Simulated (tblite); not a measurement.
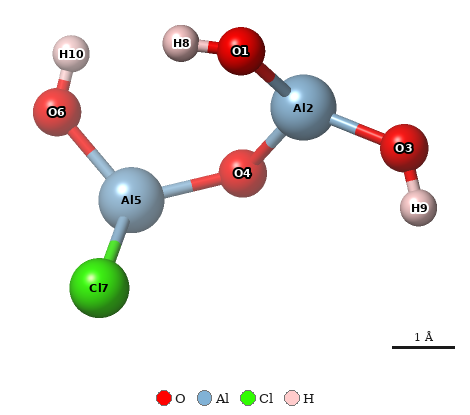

**Figure 1.** The input geometry (ball-and-stick view, seen at a tilt; atoms are numbered from 1 in the order of the input). Sticks mark near contacts. Bond lengths as drawn: Al–Cl 2.21 Å, Al–O 1.84 to 1.88 Å and H–O 0.97 to 0.99 Å.

## Al2H3ClO4: geometry relaxation

Al2H3ClO4, SMILES [OH][Al]([OH])[O][Al]([OH])[Cl], computed with GFN2-xTB geometry optimisation, gas phase (tblite 0.8.0).

## Input file
```
{"job": {"kind": "relax", "xc": "GFN2-xTB", "basis": "xTB"}, "charge": 0, "multiplicity": 1}
O     -0.624942     2.272988     1.374090
Al     0.026165     1.053569     0.115111
O      1.381065     1.640698    -0.984556
O      0.125743    -0.733284     0.692614
Al    -0.085426    -1.301685     2.454091
O     -1.834428    -1.169171     3.140661
Cl     1.553042    -0.811527     3.855783
H     -1.097677     2.029166     2.197037
H      2.305315     1.276385    -0.985078
H     -2.556081    -0.641316     2.760550
```

The first line tells a small driver script what to run in tblite; the rest is the geometry in Å.

Machine: 1 CPU thread, shared host.

Command:
```bash
OMP_NUM_THREADS=1 python <driver script> task.json out
```

## The program's output
```
step      E/eV     max force
  0    -673.47078    3.029
  1    -674.13389    2.624
  2    -675.66121    1.603
  3    -675.92190    1.271
  4    -675.97101    0.561
  5    -675.98496    0.327
  6    -675.99503    0.335
  7    -676.03404    0.406
  8    -676.04687    0.334
  9    -676.06006    0.336
 10    -676.07347    0.486
 11    -676.09924    0.684
 12    -676.12505    0.685
 13    -676.13951    0.282
 14    -676.14089    0.464
 15    -676.14539    0.215
 16    -676.14867    0.237
 17    -676.16102    0.508
 18    -676.17046    0.454
 19    -676.17739    0.294
 20    -676.18272    0.278
 21    -676.20056    0.392
 22    -676.21813    0.496
 23    -676.22930    0.575
 24    -676.23531    0.516
 25    -676.24568    0.243
 26    -676.25346    0.306
 27    -676.26430    0.404
 28    -676.27776    0.413
 29    -676.29692    0.438
 30    -676.31811    0.503
 31    -676.33287    0.429
 32    -676.34593    0.288
 33    -676.35305    0.292
 34    -676.34706    0.583
 35    -676.36536    0.390
 36    -676.37008    0.386
 37    -676.37741    0.201
 38    -676.38609    0.477
 39    -676.39385    0.186
 40    -676.39962    0.204
 41    -676.40380    0.288
 42    -676.40650    0.195
 43    -676.40937    0.181
 44    -676.41403    0.459
 45    -676.41778    0.359
 46    -676.42287    0.170
 47    -676.42667    0.138
 48    -676.42976    0.156
 49    -676.43241    0.189
 50    -676.43658    0.238
 51    -676.43903    0.168
 52    -676.44182    0.118
 53    -676.44285    0.081
 54    -676.44383    0.079
 55    -676.44541    0.115
 56    -676.44823    0.141
 57    -676.45236    0.361
 58    -676.45786    0.306
 59    -676.46891    0.254
 60    -676.47425    0.279
 61    -676.47700    0.233
 62    -676.47989    0.159
 63    -676.48327    0.194
 64    -676.48973    0.215
 65    -676.49534    0.142
 66    -676.49826    0.195
 67    -676.49929    0.124
 68    -676.50027    0.205
 69    -676.50150    0.068
 70    -676.50208    0.057
 71    -676.50236    0.053
 72    -676.50263    0.051
 73    -676.50303    0.052
 74    -676.50364    0.068
 75    -676.50450    0.084
 76    -676.50523    0.074
 77    -676.50561    0.074
 78    -676.50578    0.091
 79    -676.50600    0.094
 80    -676.50625    0.073
 81    -676.50646    0.042
 82    -676.50654    0.034
 83    -676.50657    0.025
 84    -676.50660    0.028
 85    -676.50664    0.024
 86    -676.50670    0.025
 87    -676.50676    0.025
 88    -676.50683    0.022
 89    -676.50687    0.021
 90    -676.50690    0.017
 91    -676.50693    0.016
 92    -676.50699    0.023
 93    -676.50711    0.036
 94    -676.50735    0.048
 95    -676.50770    0.049
 96    -676.50797    0.036
 97    -676.50809    0.018
 98    -676.50811    0.014
 99    -676.50813    0.011
100    -676.50814    0.013
101    -676.50816    0.020
102    -676.50819    0.029
103    -676.50823    0.030
104    -676.50826    0.020
105    -676.50828    0.007
```

## Trajectory as extended XYZ (Å, eV, eV/Å), 22 of the 28 frames kept, from step=0 to step=105
```
10
Properties=species:S:1:pos:R:3:forces:R:3 step=0 energy=-673.47078
O    -0.6249    2.2730    1.3741    0.0420  -2.1630  -1.1570
Al    0.0262    1.0536    0.1151    2.3950   0.2420   1.8390
O     1.3811    1.6407   -0.9846   -0.8260  -1.4240   1.3540
O     0.1257   -0.7333    0.6926   -0.7050   1.4480   1.6480
Al   -0.0854   -1.3017    2.4541   -1.1800   2.5640  -0.2360
O    -1.8344   -1.1692    3.1407    2.1750   0.0100  -1.2950
Cl    1.5530   -0.8115    3.8558   -1.4650  -0.8300  -1.3480
H    -1.0977    2.0292    2.1970    0.5730   0.2770  -1.0640
H     2.3053    1.2764   -0.9851   -1.6740   0.5140   0.0060
H    -2.5561   -0.6413    2.7606    0.6660  -0.6390   0.2520
10
Properties=species:S:1:pos:R:3:forces:R:3 step=4 energy=-675.97101
O    -0.6155    2.0866    1.2628    0.0560   0.2620  -0.2670
Al    0.2320    1.0303    0.3133    0.0800  -0.2210   0.1990
O     1.2764    1.5264   -0.8606   -0.1810   0.0080   0.0850
O     0.0687   -0.5698    0.8398    0.1940  -0.0130  -0.2310
Al   -0.1464   -1.0483    2.4253    0.1640   0.3170   0.1000
O    -1.6793   -1.1521    3.0223    0.1620  -0.1600   0.1830
Cl    1.4025   -0.8965    3.7162    0.0890  -0.2160  -0.0300
H    -1.0487    2.0519    2.0977   -0.2360   0.1070   0.2530
H     2.1857    1.3084   -0.9898    0.2290  -0.0480  -0.2240
H    -2.4826   -0.7211    2.7934   -0.5560  -0.0370  -0.0680
10
Properties=species:S:1:pos:R:3:forces:R:3 step=12 energy=-676.12505
O    -0.6068    2.1356    1.2461   -0.2200   0.2880   0.2220
Al    0.2785    1.0417    0.3963    0.3050  -0.5120  -0.1400
O     1.3276    1.5030   -0.7729    0.1370   0.1450  -0.1220
O     0.1736   -0.5818    0.8744   -0.0480   0.3160  -0.0340
Al   -0.1500   -0.9318    2.4822    0.3790  -0.1920  -0.0980
O    -1.6937   -1.0266    3.0117   -0.6760  -0.0080   0.1120
Cl    1.4638   -1.0629    3.6913   -0.0580  -0.0370   0.0800
H    -1.1345    2.1893    2.0333   -0.0350   0.0900  -0.1010
H     2.1637    1.3117   -1.1766   -0.1120  -0.0220  -0.0250
H    -2.6294   -0.9625    2.8346    0.3280  -0.0670   0.1060
10
Properties=species:S:1:pos:R:3:forces:R:3 step=16 energy=-676.14867
O    -0.6022    2.1458    1.2475    0.0230   0.0190  -0.0450
Al    0.2939    1.0372    0.3942    0.0740   0.1570   0.0600
O     1.3475    1.5185   -0.7674   -0.0460   0.1080  -0.0190
O     0.1820   -0.5638    0.8925   -0.0340  -0.0380   0.0050
Al   -0.1460   -0.9536    2.4905   -0.0710  -0.0580   0.0420
O    -1.7095   -1.0023    3.0142    0.1960  -0.1180   0.0600
Cl    1.4682   -1.0897    3.6983   -0.0750  -0.0670   0.0750
H    -1.1557    2.2218    2.0153    0.0110   0.0400  -0.1300
H     2.1546    1.3080   -1.2126    0.0010  -0.0460  -0.0640
H    -2.6400   -1.0062    2.8477   -0.0800   0.0020   0.0150
10
Properties=species:S:1:pos:R:3:forces:R:3 step=20 energy=-676.18272
O    -0.5798    2.1828    1.2133    0.1530   0.0950  -0.0650
Al    0.3793    1.0793    0.4372   -0.2190  -0.0250  -0.1700
O     1.3821    1.5879   -0.7696    0.0440  -0.1050   0.0930
O     0.1881   -0.5258    0.9351    0.1600   0.1500   0.0430
Al   -0.1565   -0.9893    2.5129    0.0830   0.0780  -0.0750
O    -1.7129   -1.0188    3.0410   -0.0960  -0.2250   0.0350
Cl    1.4341   -1.1932    3.7443   -0.0550  -0.0800   0.0580
H    -1.1993    2.3132    1.9162   -0.0390   0.0380  -0.0030
H     2.1036    1.2849   -1.3071   -0.0860   0.0140   0.0390
H    -2.6459   -1.1052    2.8971    0.0550   0.0600   0.0440
10
Properties=species:S:1:pos:R:3:forces:R:3 step=24 energy=-676.23531
O    -0.5096    2.3006    1.1631   -0.0520   0.0950  -0.0820
Al    0.3943    1.1430    0.4124   -0.0340   0.1310   0.0930
O     1.4236    1.6485   -0.7646   -0.2630   0.0430   0.1680
O     0.2443   -0.4309    0.9925   -0.0630  -0.0380   0.1310
Al   -0.1497   -1.0193    2.5138   -0.0830  -0.0950   0.2690
O    -1.6893   -1.2045    3.1048   -0.2640   0.0480  -0.3380
Cl    1.3373   -1.3443    3.8501   -0.0070  -0.0430  -0.0800
H    -1.2352    2.4207    1.7563   -0.0540   0.0800   0.0760
H     2.0127    1.2527   -1.3787    0.3610  -0.1670  -0.3290
H    -2.6356   -1.1505    2.9706    0.4580  -0.0560   0.0920
10
Properties=species:S:1:pos:R:3:forces:R:3 step=32 energy=-676.34593
O    -0.4909    2.5674    1.0116    0.1210   0.0620  -0.2460
Al    0.4564    1.3228    0.4777   -0.0540  -0.0350   0.0720
O     1.4891    1.5215   -0.7806   -0.2160   0.0900   0.1680
O     0.3387   -0.1292    1.3320    0.0030  -0.0040   0.1740
Al   -0.1152   -1.0615    2.6465   -0.1260  -0.0670  -0.1040
O    -1.6920   -1.4053    2.9493   -0.1290   0.0670   0.0730
Cl    1.2400   -1.7798    3.9590    0.1560  -0.0210   0.0010
H    -1.3035    2.7735    1.4445   -0.0610   0.0390   0.1180
H     1.8824    1.2492   -1.5901    0.1760  -0.0970  -0.1450
H    -2.6123   -1.4427    3.1705    0.1310  -0.0340  -0.1110
10
Properties=species:S:1:pos:R:3:forces:R:3 step=36 energy=-676.37008
O    -0.5034    2.6135    0.9601   -0.0510   0.1060  -0.1590
Al    0.4514    1.3437    0.4967   -0.1080   0.0210   0.1040
O     1.4713    1.4431   -0.7779   -0.0370  -0.0010  -0.1080
O     0.3502   -0.0507    1.4418    0.0360  -0.0480   0.0530
Al   -0.1144   -1.0819    2.6703   -0.0370  -0.0780   0.1520
O    -1.7148   -1.3930    2.8877    0.3780   0.0710  -0.0350
Cl    1.2685   -1.8526    3.9500   -0.0910   0.0550  -0.1760
H    -1.3017    2.8413    1.4193    0.1580  -0.0470  -0.0040
H     1.8843    1.2635   -1.6101    0.0020   0.0040   0.1500
H    -2.5987   -1.5111    3.1823   -0.2500  -0.0830   0.0230
10
Properties=species:S:1:pos:R:3:forces:R:3 step=40 energy=-676.39962
O    -0.5317    2.6859    0.8553    0.0260  -0.0590  -0.0730
Al    0.4219    1.3619    0.5327   -0.0260   0.1160  -0.1020
O     1.4043    1.3000   -0.7727    0.0270  -0.0170  -0.0370
O     0.3672    0.0412    1.5771   -0.0220   0.0570  -0.0080
Al   -0.1152   -1.0781    2.7150    0.0710  -0.0210  -0.0360
O    -1.7254   -1.3907    2.7930    0.1160   0.0540   0.1050
Cl    1.2984   -1.9188    3.8965   -0.0290  -0.0230  -0.0060
H    -1.2633    2.8953    1.4225    0.0960  -0.0130  -0.0160
H     1.9021    1.2899   -1.5777   -0.0910   0.0220   0.1710
H    -2.5655   -1.5709    3.1786   -0.1680  -0.1160   0.0000
10
Properties=species:S:1:pos:R:3:forces:R:3 step=48 energy=-676.42976
O    -0.5415    2.7416    0.7436    0.0380  -0.0990   0.0500
Al    0.4100    1.3915    0.5396   -0.0010   0.0060  -0.0430
O     1.3971    1.2403   -0.7528    0.0560  -0.0710  -0.0130
O     0.3562    0.1223    1.6551   -0.0980   0.0740  -0.0700
Al   -0.1114   -1.0701    2.7289   -0.0280   0.0980   0.0540
O    -1.7184   -1.3649    2.8963    0.1510  -0.0160  -0.0350
Cl    1.2876   -2.0029    3.8541    0.0360  -0.0290  -0.0220
H    -1.2044    2.9641    1.3849    0.0060   0.0420  -0.0150
H     1.8817    1.3009   -1.5613   -0.0480   0.0310   0.0760
H    -2.5641   -1.7069    3.1319   -0.1140  -0.0360   0.0180
10
Properties=species:S:1:pos:R:3:forces:R:3 step=52 energy=-676.44182
O    -0.5506    2.7552    0.7071    0.0030   0.0540   0.0130
Al    0.3966    1.4049    0.5253    0.0100  -0.0440   0.0410
O     1.4016    1.1562   -0.7406    0.0670  -0.0560  -0.0220
O     0.3179    0.1875    1.6905   -0.0520  -0.0480   0.0430
Al   -0.1095   -1.0255    2.7599    0.0140  -0.0370  -0.0660
O    -1.7018   -1.3833    2.9259    0.0870   0.0090  -0.0110
Cl    1.2830   -2.0507    3.8153    0.0400   0.0670  -0.0260
H    -1.1748    3.0115    1.3741   -0.0020   0.0300  -0.0400
H     1.8779    1.3184   -1.5405   -0.0530   0.0380   0.0400
H    -2.5475   -1.7584    3.1033   -0.1150  -0.0120   0.0270
10
Properties=species:S:1:pos:R:3:forces:R:3 step=56 energy=-676.44823
O    -0.5480    2.7704    0.6908    0.0890  -0.0460  -0.0340
Al    0.3817    1.3990    0.5241    0.0080   0.0740   0.0270
O     1.3960    1.0790   -0.7299    0.0130   0.0210   0.0420
O     0.2810    0.2212    1.7248    0.0390   0.0030  -0.1210
Al   -0.1050   -1.0326    2.7518   -0.0950  -0.0750   0.0730
O    -1.6966   -1.3992    2.9075   -0.0470  -0.0770   0.0420
Cl    1.3139   -2.0374    3.7876    0.0430   0.0350  -0.0230
H    -1.1569    3.0345    1.3694    0.0030   0.0250  -0.0530
H     1.8761    1.3407   -1.5029   -0.0910   0.0090   0.0600
H    -2.5495   -1.7597    3.0972    0.0380   0.0320  -0.0120
10
Properties=species:S:1:pos:R:3:forces:R:3 step=60 energy=-676.47425
O    -0.4728    2.8212    0.6742   -0.1720   0.0580   0.1570
Al    0.3962    1.4134    0.5351    0.0030  -0.1140  -0.0150
O     1.4499    1.0452   -0.6760    0.0110   0.0840  -0.0680
O     0.2052    0.1825    1.6638   -0.0720  -0.0660   0.0920
Al   -0.1279   -1.0648    2.7283    0.0410   0.0750   0.0560
O    -1.6674   -1.5311    3.0318   -0.0210  -0.0570  -0.0130
Cl    1.3374   -1.9855    3.7723    0.0890   0.0100  -0.0330
H    -1.1549    3.0971    1.2816    0.2080  -0.0160  -0.1850
H     1.8113    1.3787   -1.4854    0.0050   0.0120   0.0260
H    -2.5842   -1.7410    3.0947   -0.0930   0.0140  -0.0170
10
Properties=species:S:1:pos:R:3:forces:R:3 step=68 energy=-676.50027
O    -0.4192    2.8261    0.6217   -0.0690   0.0080   0.0540
Al    0.3531    1.3601    0.5332    0.0520  -0.0520   0.0600
O     1.4423    1.0028   -0.6541   -0.0110  -0.0060  -0.0190
O     0.0578    0.1679    1.6822   -0.0290  -0.0500   0.0010
Al   -0.1640   -1.0902    2.7728    0.0390   0.0510  -0.0530
O    -1.6664   -1.6612    3.1283    0.2050   0.0090   0.0020
Cl    1.4442   -1.9017    3.6871   -0.0070   0.0030   0.0050
H    -1.0657    3.1749    1.2219    0.0110   0.0630  -0.0410
H     1.8132    1.4431   -1.4064    0.0130  -0.0140  -0.0010
H    -2.6026   -1.7061    3.0336   -0.2030  -0.0130  -0.0070
10
Properties=species:S:1:pos:R:3:forces:R:3 step=72 energy=-676.50263
O    -0.4149    2.8193    0.6371   -0.0040  -0.0160  -0.0030
Al    0.3651    1.3573    0.5417   -0.0110   0.0200  -0.0150
O     1.4506    1.0124   -0.6543   -0.0260  -0.0060   0.0130
O     0.0514    0.1577    1.6759    0.0250  -0.0120  -0.0310
Al   -0.1636   -1.0951    2.7677    0.0000  -0.0160   0.0090
O    -1.6631   -1.6732    3.1251   -0.0030   0.0090  -0.0080
Cl    1.4408   -1.8973    3.6952    0.0120  -0.0050   0.0060
H    -1.0759    3.1897    1.2058   -0.0010   0.0510  -0.0030
H     1.8079    1.4444   -1.4184    0.0070  -0.0140   0.0280
H    -2.6055   -1.6995    3.0445    0.0030  -0.0120   0.0030
10
Properties=species:S:1:pos:R:3:forces:R:3 step=76 energy=-676.50523
O    -0.4222    2.8208    0.6267   -0.0250   0.0180   0.0290
Al    0.3530    1.3575    0.5520   -0.0110   0.0010   0.0110
O     1.4278    1.0073   -0.6511    0.0300   0.0030  -0.0350
O     0.0669    0.1562    1.6933   -0.0060   0.0070  -0.0280
Al   -0.1577   -1.1056    2.7753   -0.0460   0.0230  -0.0450
O    -1.6633   -1.6813    3.1104    0.0170   0.0070   0.0130
Cl    1.4480   -1.9137    3.6931    0.0190  -0.0170   0.0220
H    -1.0627    3.2571    1.1722    0.0230  -0.0020  -0.0190
H     1.8098    1.4398   -1.4039   -0.0290  -0.0350   0.0590
H    -2.6069   -1.7223    3.0525    0.0300  -0.0050  -0.0060
10
Properties=species:S:1:pos:R:3:forces:R:3 step=84 energy=-676.50660
O    -0.4181    2.8279    0.6220    0.0100   0.0060  -0.0020
Al    0.3410    1.3573    0.5535   -0.0030   0.0010   0.0030
O     1.4236    0.9897   -0.6391   -0.0070   0.0040   0.0090
O     0.0434    0.1532    1.6866   -0.0140   0.0050  -0.0070
Al   -0.1600   -1.1099    2.7697   -0.0040   0.0070  -0.0020
O    -1.6548   -1.6995    3.1285    0.0270   0.0040  -0.0060
Cl    1.4542   -1.9083    3.6832    0.0100  -0.0050   0.0060
H    -1.0467    3.3008    1.1489   -0.0020  -0.0020   0.0040
H     1.8066    1.4378   -1.3806    0.0070  -0.0110  -0.0070
H    -2.5964   -1.7330    3.0477   -0.0230  -0.0100   0.0010
10
Properties=species:S:1:pos:R:3:forces:R:3 step=88 energy=-676.50683
O    -0.4135    2.8348    0.6226    0.0040  -0.0040  -0.0020
Al    0.3376    1.3599    0.5535    0.0050   0.0130   0.0000
O     1.4226    0.9901   -0.6356    0.0020   0.0060  -0.0150
O     0.0352    0.1546    1.6837   -0.0010   0.0000   0.0070
Al   -0.1582   -1.1086    2.7684    0.0000  -0.0020   0.0080
O    -1.6521   -1.6988    3.1291   -0.0040  -0.0070  -0.0060
Cl    1.4541   -1.9110    3.6851   -0.0090   0.0150  -0.0130
H    -1.0463    3.3050    1.1468   -0.0020   0.0020   0.0070
H     1.8072    1.4309   -1.3810    0.0010  -0.0160   0.0090
H    -2.5937   -1.7411    3.0476    0.0040  -0.0060   0.0050
10
Properties=species:S:1:pos:R:3:forces:R:3 step=92 energy=-676.50699
O    -0.4106    2.8401    0.6181   -0.0070   0.0070   0.0140
Al    0.3347    1.3621    0.5556    0.0040  -0.0090  -0.0030
O     1.4156    0.9843   -0.6351   -0.0030  -0.0040   0.0150
O     0.0278    0.1604    1.6891    0.0100   0.0130  -0.0010
Al   -0.1582   -1.1076    2.7698   -0.0140   0.0080  -0.0160
O    -1.6499   -1.7061    3.1238   -0.0030  -0.0070   0.0090
Cl    1.4565   -1.9085    3.6804    0.0100   0.0070  -0.0010
H    -1.0410    3.3110    1.1451    0.0040   0.0000  -0.0010
H     1.8097    1.4256   -1.3745    0.0080  -0.0050  -0.0150
H    -2.5918   -1.7456    3.0481   -0.0080  -0.0090   0.0000
10
Properties=species:S:1:pos:R:3:forces:R:3 step=96 energy=-676.50797
O    -0.3918    2.8710    0.6223   -0.0010   0.0090  -0.0040
Al    0.3243    1.3795    0.5635    0.0060  -0.0320  -0.0160
O     1.3963    0.9677   -0.6230    0.0100   0.0050   0.0130
O    -0.0080    0.1861    1.6995    0.0030   0.0090  -0.0060
Al   -0.1718   -1.0988    2.7640   -0.0080   0.0140  -0.0240
O    -1.6471   -1.7350    3.1197   -0.0180  -0.0020   0.0020
Cl    1.4713   -1.8738    3.6458    0.0110  -0.0040   0.0130
H    -1.0213    3.3532    1.1393   -0.0040   0.0090   0.0140
H     1.8291    1.3705   -1.3631   -0.0140  -0.0060   0.0050
H    -2.5884   -1.8046    3.0523    0.0160  -0.0030   0.0010
10
Properties=species:S:1:pos:R:3:forces:R:3 step=104 energy=-676.50826
O    -0.3906    2.8771    0.6217   -0.0110   0.0040   0.0130
Al    0.3224    1.3830    0.5607    0.0000  -0.0040   0.0010
O     1.4027    0.9663   -0.6156   -0.0030   0.0000  -0.0010
O    -0.0164    0.1901    1.6947   -0.0020   0.0050  -0.0010
Al   -0.1756   -1.0949    2.7590   -0.0020   0.0040  -0.0080
O    -1.6469   -1.7385    3.1172    0.0020   0.0000   0.0010
Cl    1.4711   -1.8610    3.6432    0.0050  -0.0020   0.0090
H    -1.0144    3.3555    1.1506    0.0150  -0.0070  -0.0100
H     1.8276    1.3566   -1.3664    0.0000   0.0030  -0.0030
H    -2.5872   -1.8185    3.0553   -0.0040  -0.0030  -0.0010
10
Properties=species:S:1:pos:R:3:forces:R:3 step=105 energy=-676.50828
O    -0.3909    2.8771    0.6212   -0.0020   0.0020   0.0060
Al    0.3218    1.3830    0.5610    0.0020  -0.0030  -0.0020
O     1.4027    0.9663   -0.6149   -0.0050  -0.0020   0.0010
O    -0.0180    0.1906    1.6950    0.0000   0.0020  -0.0010
Al   -0.1759   -1.0949    2.7587    0.0000   0.0020  -0.0040
O    -1.6464   -1.7398    3.1171   -0.0030   0.0000   0.0010
Cl    1.4713   -1.8605    3.6431    0.0020   0.0000   0.0060
H    -1.0122    3.3585    1.1497    0.0050  -0.0020  -0.0030
H     1.8273    1.3559   -1.3662    0.0000   0.0040  -0.0030
H    -2.5869   -1.8202    3.0555    0.0000  -0.0030  -0.0010
```

## Summary

- outcome: converged
- total energy: −676.5083 eV
- wall time: 1.7 s
- peak memory: 0.17 GiB

Hardware used: one thread of Arm Neoverse V1. The machine was shared with other jobs.
